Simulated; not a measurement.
# Mg5CdO6: a closer look at a trial structure

Aim: for this structure of Mg5CdO6, compute bands, density of states and charges, tighten the relaxation and test it by its phonons.

Program: an electronic-structure code. Level of theory: DFT PBE, scalar-relativistic, plane waves, PAW. These are calculated values, not measurements.

1 further run of the same task is left out (it didn't finish).

## Step 1: The structure to begin with

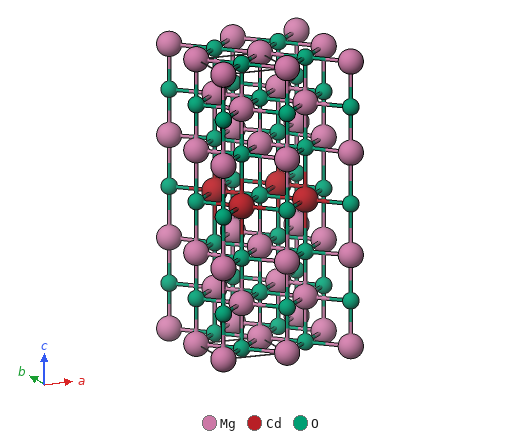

Start, viewed slightly off an axis; magnesium pink, cadmium red, oxygen teal. 2×2×1 cells are drawn. Atoms on the faces are drawn again on the opposite ones.

Coordinates:

```cif
data_structure
_symmetry_space_group_name_H-M 'P4/mmm'
_symmetry_Int_Tables_number 123
_cell_length_a 3.0966
_cell_length_b 3.0966
_cell_length_c 13.1209
_cell_angle_alpha 90.000
_cell_angle_beta 90.000
_cell_angle_gamma 90.000
_cell_volume 125.82
loop_
_atom_site_label
_atom_site_type_symbol
_atom_site_symmetry_multiplicity
_atom_site_Wyckoff_symbol
_atom_site_fract_x
_atom_site_fract_y
_atom_site_fract_z
_atom_site_occupancy
Mg1 Mg 1 a 0.00000 0.00000 0.00000 1
Mg2 Mg 2 h 0.50000 0.50000 0.15877 1
Mg3 Mg 2 g 0.00000 0.00000 0.32003 1
Cd1 Cd 1 d 0.50000 0.50000 0.50000 1
O1 O 2 g 0.00000 0.00000 0.15937 1
O2 O 2 h 0.50000 0.50000 0.31718 1
O3 O 1 b 0.00000 0.00000 0.50000 1
O4 O 1 c 0.50000 0.50000 0.00000 1
```

The cell was relaxed beforehand at this level, from a generated guess; it is a trial structure. At a tolerance of 0.02 Å it has space group P4/mmm (No. 123); it has 10.48 Å³/atom, an uncorrected energy of -2.34 eV/atom over the elements.

## Step 2: Static run: bands, density of states and charges

Contents of input.yaml:

```yaml
crystal:
  lattice:
    - [3.096627658, 0.0, 0.0]
    - [0.0, 3.096627658, 0.0]
    - [0.0, 0.0, 13.1208849557]
  atoms:
    - { symbol: Mg, position: [0.0, 0.0, 0.0] }
    - { symbol: Mg, position: [0.5, 0.5, 0.1587653719] }
    - { symbol: Mg, position: [0.0, 0.0, 0.3200282263] }
    - { symbol: Mg, position: [0.0, 0.0, 0.6799717737] }
    - { symbol: Mg, position: [0.5, 0.5, 0.8412346281] }
    - { symbol: Cd, position: [0.5, 0.5, 0.5] }
    - { symbol: O, position: [0.0, 0.0, 0.1593713479] }
    - { symbol: O, position: [0.5, 0.5, 0.3171829989] }
    - { symbol: O, position: [0.0, 0.0, 0.5] }
    - { symbol: O, position: [0.5, 0.5, 0.6828170011] }
    - { symbol: O, position: [0.0, 0.0, 0.8406286521] }
    - { symbol: O, position: [0.5, 0.5, 0.0] }
basis:
  ecutwfc: 420
kpoints:
  mp_grid: { grid: [10, 10, 2] }
  band_path:
    path:
      - [[0.0, 0.0, 0.0], [0.0, 0.5, 0.0], [0.5, 0.5, 0.0], [0.0, 0.0, 0.0], [0.0, 0.0, 0.5], [0.0, 0.5, 0.5], [0.5, 0.5, 0.5], [0.0, 0.0, 0.5]]
      - [[0.0, 0.5, 0.0], [0.0, 0.5, 0.5]]
      - [[0.5, 0.5, 0.0], [0.5, 0.5, 0.5]]
    npoints: 10
hamiltonian:
  xc: pbe
scf:
  occupations: { method: gaussian, width: 0.02 }
  n_extra_bands: 30
output:
  forces: true
  stress: true
  eigenvalues: true
  populations: true
  dos: { projected: true, de: 0.02, nscf_kmesh: { grid: [15, 15, 3] } }
  bader: false
  write_density: true
  write_potential: true
  elf: true
  volumetric_format: npy
```

Command:

```bash
$ dft run input.yaml --threads 1 --pin off --max-ram 2560MiB --backend cpu --events-out ev --progress --plain --runs-dir out
```

What it wrote:

```text
Warning: RAYON_NUM_THREADS=1 ignored (pool sized by the plan → 1); use --threads N
scf.n_extra_bands = 30 over 53 filled bands (N_el = 106.0): the run solves 83 bands
Engine: dft, x86_64-unknown-linux-gnu
Pseudopotentials: kind: paw
Pseudopotential: Mg, paw, valence charge 10, recommended cutoff 420 eV (normal), Mg.paw
Pseudopotential: Cd, paw, valence charge 20, recommended cutoff 420 eV (normal), Cd.paw
Pseudopotential: O, paw, valence charge 6, recommended cutoff 420 eV (normal), O.paw
Functional definition: PBE
  parameter kappa = 0.804
  parameter beta = 0.06672455060314922
  exchange = pbe_x(kappa = kappa, mu = beta*pi^2/3)
  correlation = pbe_c(beta = beta)
Crystal: 12 atoms, lattice volume = 125.818 Å³
Basis set: ecut = 420 eV, 2475 PW (Γ), exchange–correlation on 48×48×180 points (8 copies of the dense FFT grid, shifted against one another)
Bands: 83, of which v1, the nominal top of the filled ones, is band 53 counted from 1 (52 counted from 0)
Symmetry: 16 space group operations
Space group: P4/mmm (ITA 123), of the structure as read, at distance tolerance 5.0e-5 Å
k-points: 42 of 200
Non-local potential: Mg, projectors of the file, l = 0: 3, l = 1: 2, l = 2: 1
Non-local potential: Cd, projectors of the file, l = 0: 3, l = 1: 2, l = 2: 2, l = 3: 1
Non-local potential: O, projectors of the file, l = 0: 2, l = 1: 2, l = 2: 1
PAW form: soft (Blöchl's): semilocal exchange-correlation on the pseudo side does not see the compensation charge
PAW one-centre angular grid: Mg, 110 points (default); XC on 64 Gauss nodes
PAW one-centre angular grid: Cd, 590 points (default); XC on 64 Gauss nodes
PAW one-centre angular grid: O, 110 points (default); XC on 64 Gauss nodes
Initial density: superposition of atomic densities (neutral atoms: chi_scale 0, normalization atom), corrected by the library's trained network
Initial wavefunctions: pseudopotential atomic-orbital guess
Functional: x = pbe(κ = 0.804, μ = 0.2195149727645171), c = pbe(β = 0.06672455060314922)
SCF iter   1: F=—  HF=-21291.335537 eV  |F-HF|=—  |Δ(HF+E_count)|=         —  Δρ=1.46e-3  dr2=5.34e-3  ethr=1.77e-3  ⟨swp⟩=5.9  Hψ=14282  notcnv=0  defer=385
preconditioner: auto → Resta (q_TF=auto, 2.651 Å⁻¹)  ε∞=2.8  [insulator: Δε(μ)=1.479 eV  Ē_g=18.673 eV  σ=0.020 eV  W_gap=1.00  n_scr=38 (ndim 8)  ℏωp=25.2 eV  f_vac=0.000  D(μ)=0.00/eV (n_scr^D=0)  ε∞_Penn≈2.8]
SCF iter   2: F=—  HF=-21291.336487 eV  |F-HF|=—  |Δ(HF+E_count)|=   9.50e-4  Δρ=7.33e-4  dr2=2.12e-3  ethr=5.04e-6  ⟨swp⟩=2.7  Hψ=5327  notcnv=0  defer=908
SCF iter   3: F=—  HF=-21291.336251 eV  |F-HF|=—  |Δ(HF+E_count)|=   2.35e-4  Δρ=2.62e-4  dr2=3.02e-4  ethr=2.00e-6  ⟨swp⟩=2.0  Hψ=3262  notcnv=0  defer=908
SCF iter   4: F=—  HF=-21291.336169 eV  |F-HF|=—  |Δ(HF+E_count)|=   8.16e-5  Δρ=1.14e-4  dr2=4.87e-5  ethr=2.85e-7  ⟨swp⟩=2.0  Hψ=3395  notcnv=0  defer=908
SCF iter   5: F=—  HF=-21291.336159 eV  |F-HF|=—  |Δ(HF+E_count)|=   1.00e-5  Δρ=4.54e-5  dr2=4.23e-6  ethr=4.59e-8  ⟨swp⟩=2.0  Hψ=4397  notcnv=0  defer=916
SCF iter   6: F=—  HF=-21291.336159 eV  |F-HF|=—  |Δ(HF+E_count)|=   8.70e-7  Δρ=1.52e-5  dr2=6.65e-7  ethr=3.99e-9  ⟨swp⟩=2.0  Hψ=4114  notcnv=0  defer=932
SCF iter   7: F=-21291.336158 eV  HF=-21291.336158 eV  |F-HF|=2.11e-8  |Δ(HF+E_count)|=   1.95e-7  Δρ=4.48e-6  dr2=3.37e-8  ethr=9.43e-11  ⟨swp⟩=13.7  Hψ=26648  notcnv=0
SCF 1 converged in 7 iterations: F = -21291.336158 eV  dr2 = 3.37e-8
NSCF: frozen V_eff on 93 k-points
NSCF: frozen V_eff on 72 k-points
SCF converged after 7 iterations
Free energy (F): -21291.336158 eV
Harris-Foulkes:  -21291.336158 eV  (|F-HF|=2.11e-8)
Internal energy: -21291.336158 eV  (E = F + TS)
E sigma→0 (E₀):  -21291.336158 eV
Fermi energy:    10.406786 eV
--- Per-component energies (eV) ---
  E_band       = -1899.217086
  E_kinetic    = 1952.164992
  E_local      = -11959.930844  (includes V_loc(G=0)·N_el)
  E_nonlocal   = 797.935517
  E_hartree    = 4596.556770
  E_xc         = -774.378342
  E_vxc        = -987.017160  (∫ρ·V_xc dr)
  E_paw        = -6494.953798  (= ΣΔE_a)
  E_vpaw       = -895.491656  (= ΣTr[D̂ρ^β])
  E_aug_tail   = 0.014578  (compensation charges beyond the density's cutoff)
  E_ewald      = -9408.745031
  E_smearing   = -0.000000  (= −TS)
  E_closure    = -0.000000  (closes the sum)
  Σ components = -21291.336158   (vs F -21291.336158, Δ=0.00e0)
--- Forces (eV/Å), atoms counted from 1 ---
  atom   1  Mg     0.00000000     0.00000000     0.00000000
  atom   2  Mg     0.00000000     0.00000000     0.00347671
  atom   3  Mg     0.00000000     0.00000000     0.00189008
  atom   4  Mg     0.00000000     0.00000000    -0.00189008
  atom   5  Mg     0.00000000     0.00000000    -0.00347671
  atom   6  Cd     0.00000000    -0.00000000     0.00000000
  atom   7  O      0.00000000     0.00000000     0.00218916
  atom   8  O      0.00000000     0.00000000     0.00479305
  atom   9  O     -0.00000000    -0.00000000     0.00000000
  atom  10  O     -0.00000000     0.00000000    -0.00479305
  atom  11  O      0.00000000     0.00000000    -0.00218916
  atom  12  O      0.00000000     0.00000000     0.00000000
  max |Σ_I F_I| component: 1.38e-28 eV/Å
--- Stress (GPa, compression-positive) ---
        0.005760       0.000000       0.000000
        0.000000       0.005760       0.000000
        0.000000       0.000000       0.044281
  P = ⅓ Tr σ = 0.0186 GPa (0.186 kbar)
--- Band table (eV; the first three rows and the last of 42) ---
  k-point 0: bands = ["-91.1287", "-64.5861", "-64.5861", "-64.1605", "-64.1064", "-64.1063", "-52.2790", "-52.2158", "-52.2158", "-31.3553", "-31.3550", "-31.3255", "-31.3255", "-31.3255", "-31.3255", "-30.9172", "-30.9172", "-30.9109", "-30.8607", "-30.8607", "-30.8593", "-30.8593", "-30.8530", "-30.8448", "-8.7362", "-8.3917", "-8.1773", "-7.7949", "-7.4400", "-7.1891", "1.9413", "2.5776", "2.8509", "2.8509", "3.0136", "4.5253", "5.0512", "5.5243", "6.6799", "6.7962", "6.7962", "6.8944", "7.1373", "7.1373", "7.3452", "7.3452", "7.6909", "7.6909", "8.0652", "8.0652", "8.1757", "8.3348", "8.3348", "11.1119", "13.5200", "13.8567", "15.6905", "16.4063", "17.3544", "17.3548", "18.0029", "19.0376", "19.3110", "20.5737", "21.0065", "21.5190", "22.2356", "23.7638", "23.7638", "23.8854", "23.8854", "24.7407", "24.7407", "24.7991", "24.7991", "24.8759", "25.0999", "25.1114", "25.4565", "25.4565", "25.8397", "25.8397", "26.3250"]
  k-point 1: bands = ["-91.1287", "-64.5861", "-64.5861", "-64.1605", "-64.1064", "-64.1063", "-52.2790", "-52.2158", "-52.2158", "-31.3553", "-31.3550", "-31.3255", "-31.3255", "-31.3255", "-31.3255", "-30.9172", "-30.9172", "-30.9109", "-30.8607", "-30.8607", "-30.8593", "-30.8593", "-30.8530", "-30.8448", "-8.7278", "-8.4343", "-8.1111", "-7.8382", "-7.4263", "-7.1912", "1.9413", "2.5781", "2.8509", "2.8509", "3.0136", "4.5564", "4.9351", "5.7747", "6.1886", "6.8009", "6.8009", "7.1079", "7.1079", "7.3900", "7.3900", "7.6086", "7.6646", "7.6646", "7.7282", "8.0706", "8.0706", "8.3349", "8.3349", "11.3253", "12.8829", "14.8115", "15.0822", "16.5100", "17.3508", "17.4079", "18.0110", "19.0475", "19.2242", "20.4865", "20.7976", "22.4996", "22.6808", "22.8727", "23.6479", "23.6479", "24.1747", "24.1747", "24.3657", "24.3657", "24.3959", "25.0380", "25.0380", "25.4212", "25.4212", "25.8363", "25.8363", "27.2803", "27.4797"]
  k-point 2: bands = ["-91.1286", "-64.5859", "-64.5859", "-64.1603", "-64.1063", "-64.1061", "-52.2788", "-52.2181", "-52.2156", "-31.3550", "-31.3548", "-31.3282", "-31.3282", "-31.3252", "-31.3252", "-30.9204", "-30.9167", "-30.9109", "-30.8628", "-30.8623", "-30.8604", "-30.8591", "-30.8520", "-30.8450", "-8.6731", "-8.3349", "-8.1260", "-7.7609", "-7.4185", "-7.1822", "1.9535", "2.5642", "2.7054", "2.8040", "2.8566", "4.6835", "5.0769", "5.3484", "6.2195", "6.5076", "6.7744", "7.0255", "7.1861", "7.2104", "7.2292", "7.3698", "7.7283", "7.7597", "7.9448", "8.0456", "8.0566", "8.1811", "8.3135", "11.5411", "13.7896", "14.0576", "15.9149", "16.5054", "17.4329", "17.7144", "18.2027", "19.0899", "19.3339", "20.4579", "20.8310", "21.4225", "21.6223", "22.9524", "23.7763", "23.9952", "24.0009", "24.0896", "24.6194", "24.6718", "24.6886", "25.2539", "25.3021", "25.4891", "25.6626", "25.6855", "25.7030", "25.8106", "27.4963"]
  k-point 41: bands = ["-91.1264", "-64.5829", "-64.5829", "-64.1571", "-64.1032", "-64.1032", "-52.2755", "-52.2373", "-52.2373", "-31.3502", "-31.3501", "-31.3482", "-31.3482", "-31.3482", "-31.3482", "-30.9420", "-30.9420", "-30.8991", "-30.8838", "-30.8838", "-30.8807", "-30.8807", "-30.8484", "-30.8473", "-8.1345", "-7.2409", "-7.2332", "-7.1782", "-7.1667", "-7.1309", "2.3549", "2.3549", "2.7636", "3.4473", "3.9483", "4.5588", "4.5588", "4.7254", "4.7254", "5.3873", "5.3873", "5.8003", "5.8003", "6.5641", "6.6393", "6.6393", "6.7433", "6.8133", "6.9126", "6.9656", "7.1375", "7.1375", "7.2970", "14.7569", "17.0181", "17.6718", "17.7251", "17.7251", "18.0641", "18.4588", "18.4588", "18.6138", "18.6138", "19.1145", "19.4480", "19.6340", "19.6340", "20.1121", "20.1121", "20.4732", "20.4732", "21.3626", "22.3584", "24.1367", "24.8662", "24.9662", "24.9662", "25.6308", "26.1470", "26.4853", "26.4853", "28.7946", "28.7946"]
--- Löwdin populations: 12 sites ---
  site symbol       q [e]
     0     Mg      8.4746
     1     Mg      8.4752
     2     Mg      8.4864
     3     Mg      8.4864
     4     Mg      8.4752
     5     Cd     18.6043
     6      O      7.3759
     7      O      7.3481
     8      O      7.2392
     9      O      7.3481
    10      O      7.3759
    11      O      7.3764
  spilling = 0.008812 (of n_electrons = 106.000000)
```

Wall time 45 s (1 thread of Intel Xeon 6975P-C (Granite Rapids), shared host); peak memory 0.84 GiB.

Site by site:

| atom | Löwdin electrons |
| --- | --- |
| Mg1 | 8.47 |
| Mg2 | 8.48 |
| Mg3 | 8.49 |
| Mg4 | 8.49 |
| Mg5 | 8.48 |
| Cd6 | 18.60 |
| O7 | 7.38 |
| O8 | 7.35 |
| O9 | 7.24 |
| O10 | 7.35 |
| O11 | 7.38 |
| O12 | 7.38 |

The Löwdin counts miss 0.93 of the 106 electrons, which the atomic orbitals do not span, so they are no charges.

bands.tsv at the labelled points (eV, zero at the valence-band top; the bands nearest the gap):

| point | band 50 | band 51 | band 52 | band 53 | band 54 | band 55 | band 56 | band 57 |
| --- | --- | --- | --- | --- | --- | --- | --- | --- |
| Γ | -1.64 | -1.53 | -1.37 | -1.37 | 1.41 | 3.82 | 4.16 | 5.99 |
| X | -1.90 | -1.90 | -1.35 | 0.00 | 4.99 | 5.43 | 6.07 | 6.49 |
| M | -2.67 | -2.54 | -2.54 | -2.46 | 5.04 | 7.17 | 8.19 | 8.19 |
| Γ | -1.64 | -1.53 | -1.37 | -1.37 | 1.41 | 3.82 | 4.16 | 5.99 |
| Z | -1.63 | -1.63 | -1.37 | -1.37 | 1.62 | 3.18 | 5.11 | 5.38 |
| R | -1.90 | -1.90 | -1.27 | 0.00 | 4.96 | 5.35 | 6.24 | 6.63 |
| A | -2.74 | -2.56 | -2.56 | -2.40 | 5.05 | 7.32 | 7.97 | 8.02 |
| Z | -1.63 | -1.63 | -1.37 | -1.37 | 1.62 | 3.18 | 5.11 | 5.38 |
| X | -1.90 | -1.90 | -1.35 | 0.00 | 4.99 | 5.43 | 6.07 | 6.49 |
| R | -1.90 | -1.90 | -1.27 | 0.00 | 4.96 | 5.35 | 6.24 | 6.63 |
| M | -2.67 | -2.54 | -2.54 | -2.46 | 5.04 | 7.17 | 8.19 | 8.19 |
| A | -2.74 | -2.56 | -2.56 | -2.40 | 5.05 | 7.32 | 7.97 | 8.02 |

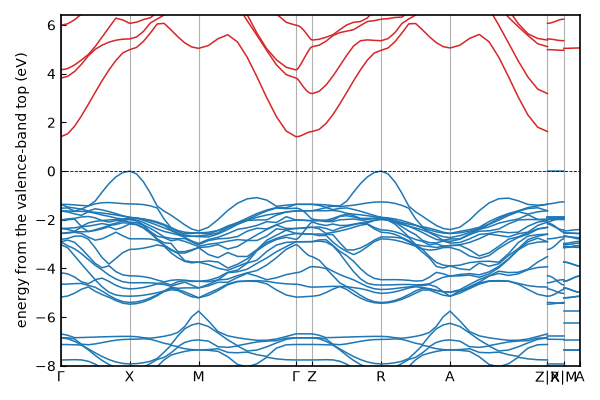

Bands along the path; filled bands blue, empty bands red. Deeper bands lie below the window drawn.

States per cell in windows of 1 eV, from dos.tsv and pdos.tsv (zero at the valence-band top):

| from | to | total | Mg 3s | Cd 4d | O 2p |
| --- | --- | --- | --- | --- | --- |
| -8 | -7 | 5.76 | 0.05 | 4.95 | 0.69 |
| -7 | -6 | 3.14 | 0.01 | 2.82 | 0.23 |
| -6 | -5 | 1.40 | 0.21 | 0.09 | 1.03 |
| -5 | -4 | 8.97 | 0.90 | 0.48 | 6.96 |
| -4 | -3 | 5.62 | 0.23 | 0.18 | 4.87 |
| -3 | -2 | 13.05 | 0.11 | 0.20 | 12.34 |
| -2 | -1 | 6.45 | 0.01 | 0.26 | 6.04 |
| -1 | 0 | 0.51 | 0.00 | 0.10 | 0.40 |
| 0 | 1 | 0.00 | 0.00 | 0.00 | 0.00 |
| 1 | 2 | 0.07 | 0.01 | 0.00 | 0.01 |
| 2 | 3 | 0.22 | 0.04 | 0.00 | 0.06 |
| 3 | 4 | 0.42 | 0.11 | 0.00 | 0.10 |
| 4 | 5 | 0.96 | 0.33 | 0.00 | 0.20 |
| 5 | 6 | 2.24 | 0.72 | 0.00 | 0.36 |
| 6 | 7 | 2.68 | 0.98 | 0.00 | 0.33 |

A further 61 or so states lie below the table's range.

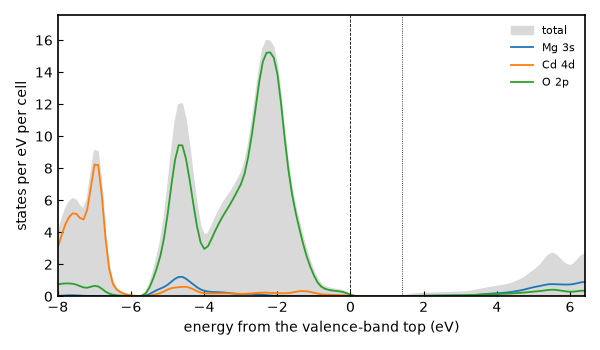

Total and projected density of states, smoothed over about 0.40 eV. The dotted line marks the lowest empty level found on the path.

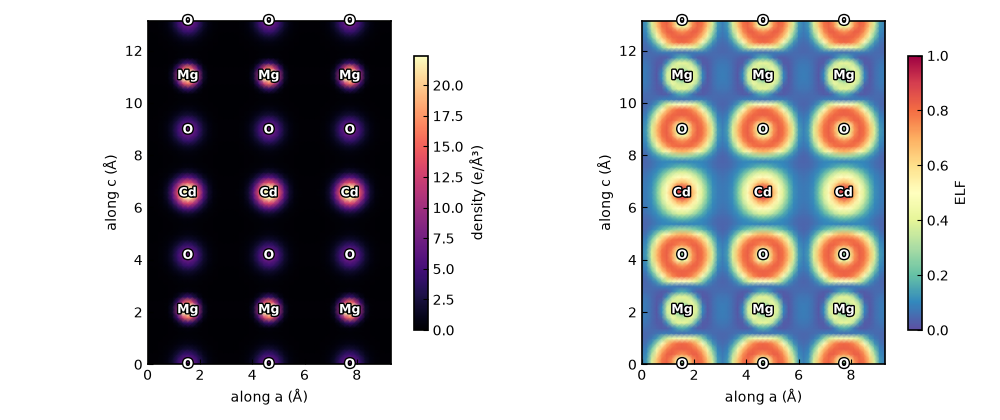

Density (left) and ELF (right) in a lattice plane of the grid's cell (edges 3.10 and 13.12 Å, at 0.500 of the third edge), which holds Mg and Cd and O. Only atoms in the plane are labelled; the density scale stops at 22.42 e/Å³. Both are smooth fields of the valence electrons: close to the nuclei they are not physical.

Maxima of ELF outside the ion cores: 0.84 in the shell around O, 0.6 Å from O.

(Continued in part 2 of 4.)
